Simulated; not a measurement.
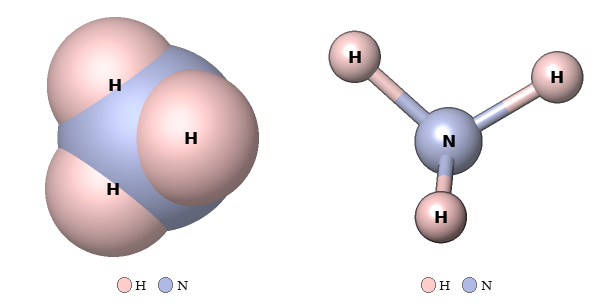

Two views of one molecule.

Identify the structure.

Formula NH3. The point group is C3v. Coordination: 1 N trigonal pyramidal.

More results for the same structure follow; atom numbers are the same in all pictures, views and colours differ. The geometry was computed by an optimisation with PBE0-D4/def2-TZVP.

### Shape

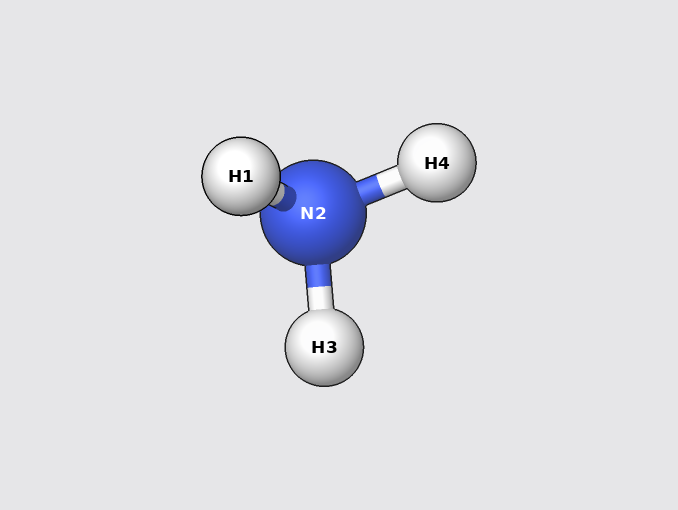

The atoms are numbered.

Which atoms are bonded, and how long are the bonds?

```tsv
bond	length (Å)
H1–N2	1.013
N2–H3	1.013
N2–H4	1.013
```

### Electronic properties

Level of theory: RKS PBE0-D4/def2-TZVPP.

What does the calculation give?

- HOMO energy (Kohn–Sham orbital): −7.58 eV
- LUMO energy (Kohn–Sham orbital): 1.03 eV
- HOMO–LUMO gap: 8.61 eV

### Charges

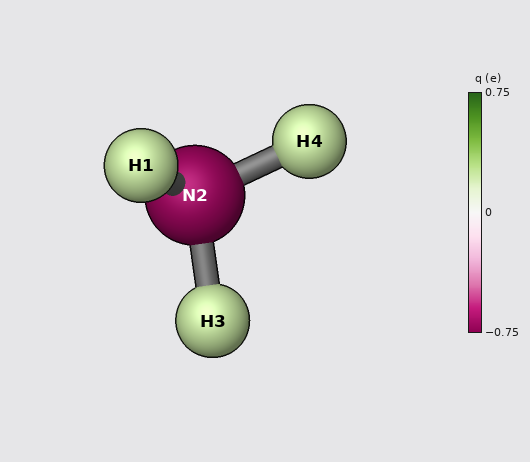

Atoms are coloured by their Mulliken charges. Method: RKS PBE0-D4/def2-TZVP.

Give the Mulliken charges atom by atom.

| atom | value (e) |
| --- | --- |
| H1 | 0.23 |
| N2 | −0.70 |
| H3 | 0.23 |
| H4 | 0.23 |

### Thermal motion

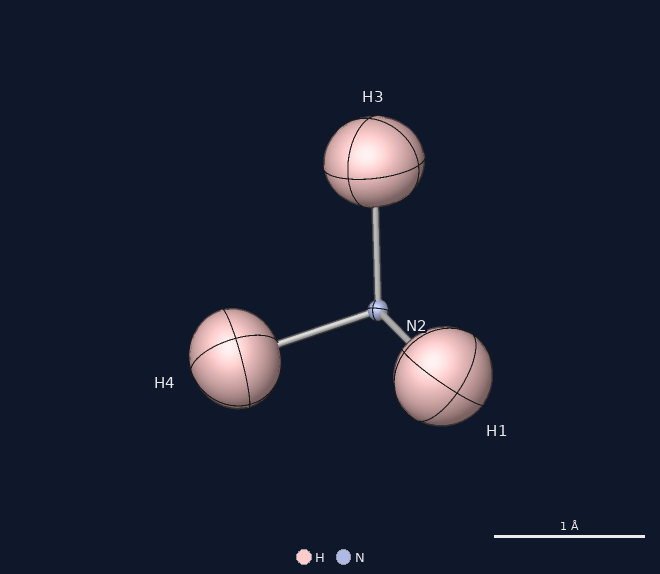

Displacement ellipsoids at the 50 % level, enlarged 3 times, from the internal vibrations of the free molecule (harmonic, no overall translation or rotation; no half-axis is drawn under 0.075 Å). Vibrations computed with RKS PBE0-D4/def2-TZVP. Temperature: 0 K (zero-point motion alone).

Which atom has the largest mean-square displacement?

Answer. H1, H3, H4, with U_eq = 0.0051 Å².

List U_eq and the three principal root-mean-square amplitudes for each kind of atom.

```tsv
atom	U_eq (Å²)	rms amplitudes (Å)
H1, H3, H4	0.0051	0.066, 0.073, 0.074
N2	0.00011	0.008, 0.008, 0.014
```

Mulliken values depend strongly on the basis set and can even reverse the polarity of a bond.

Wall times with 4 atoms in the input: PBE0-D4/def2-TZVPP, 0.2 s; PBE0-D4/def2-TZVP relaxation, 0.65 s; PBE0-D4/def2-TZVP vibrational analysis, 2.5 s. They ran on 4 threads of Arm Neoverse V1. Launch command: `dft run in.yaml --threads 4 --pin off --events-out ev --progress --plain --max-ram 9574MiB`. Each time covers all that its run computed. The hosts were shared with other jobs. The program was a development build.
